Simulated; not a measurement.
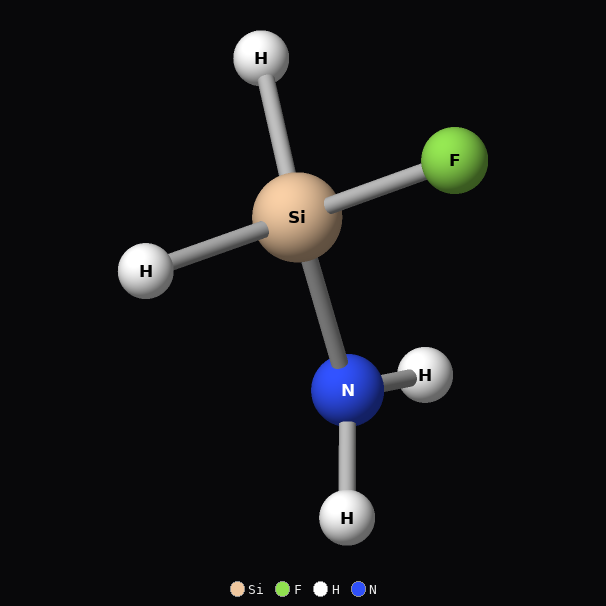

Sticks follow a distance rule. Harmonic vibrations computed with RKS PBE0-D4/def2-TZVP at a stationary point of the same level.

How many imaginary frequencies does it have?

A minimum: no imaginary frequency, and the lowest mode lies at 266 cm⁻¹.

List the wavenumbers.

15 modes: 266, 295, 381, 561, 801, 829, 899, 904, 941, 963, 1585, 2256, 2262, 3616, 3710 cm⁻¹.

Time and hardware: the PBE0-D4/def2-TZVP vibrational analysis behind this (7 atoms in its input) took 24 s of wall time on 4 threads of Arm Neoverse V1. The host was shared, so the time is rough. The program was a development build.
